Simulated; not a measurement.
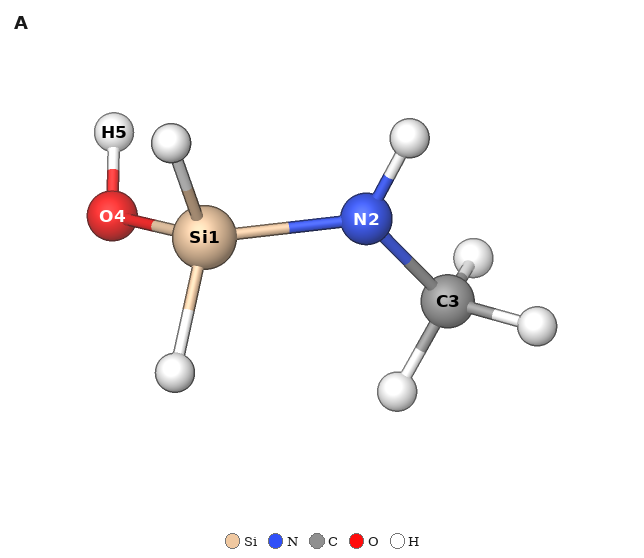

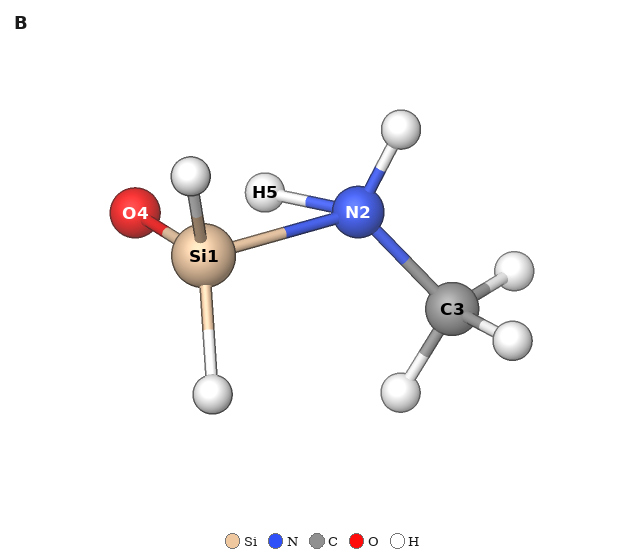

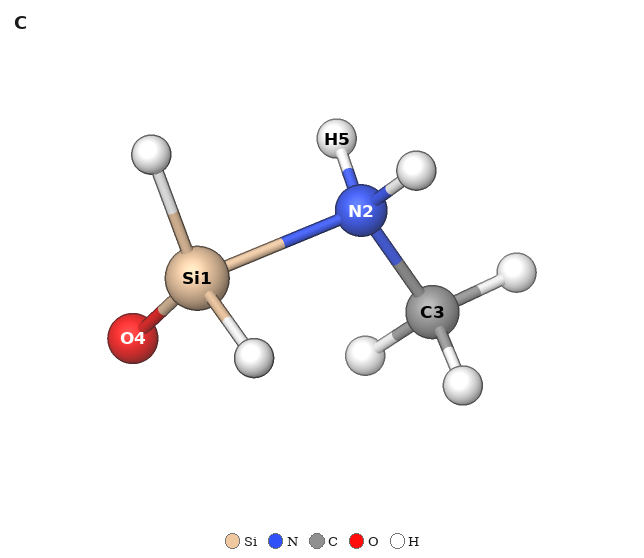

Three stationary points along one reaction path, in mixed order. Sticks follow a distance rule, so a partial bond may show as a full stick or not at all. Charge 0, singlet. Geometries: PBE0-D4/def2-TZVP; all other levels are single points on them, and energies count from the start as drawn. Program: an electronic-structure code. In CBS estimates cores are frozen, and CCSD(T) − MP2 is taken in the smaller basis.

Which panel shows the transition state?

B.

Which bonds form and which break from A to C?

Formed: N2–H5; broken: O4–H5. At the saddle point N2···H5 is 1.23 Å, O4···H5 is 1.38 Å.

Give the electronic barrier and the reaction energy from A to C in kcal/mol (no zero-point energy) with CCSD(T)/CBS (MP2 limit from def2-TZVPP and def2-QZVPP plus CCSD(T) − MP2); ωB97M-V/def2-TZVPP; BHLYP-D4/def2-TZVPP; direct RPA on PBE orbitals (frozen core)/def2-TZVPP.

```
                                                                    level  barrier  reaction energy
CCSD(T)/CBS (MP2 limit from def2-TZVPP and def2-QZVPP plus CCSD(T) − MP2)     40.0            +26.3
                                                       ωB97M-V/def2-TZVPP     40.0            +27.0
                                                      BHLYP-D4/def2-TZVPP     44.5            +29.3
                      direct RPA on PBE orbitals (frozen core)/def2-TZVPP     38.8            +25.1
```

Time and hardware: 9 of the runs behind this (inputs of 11 atoms) needed 2 to 7 s of wall time each (median 5.5 s), on 4 threads (processor not recorded). Of these: BHLYP-D4/def2-TZVPP (3 runs), 2 to 2.1 s each; wB97M-V/def2-TZVPP (3 runs), 6.5 to 7 s each. This isn't a like-for-like benchmark. The program was a development build.
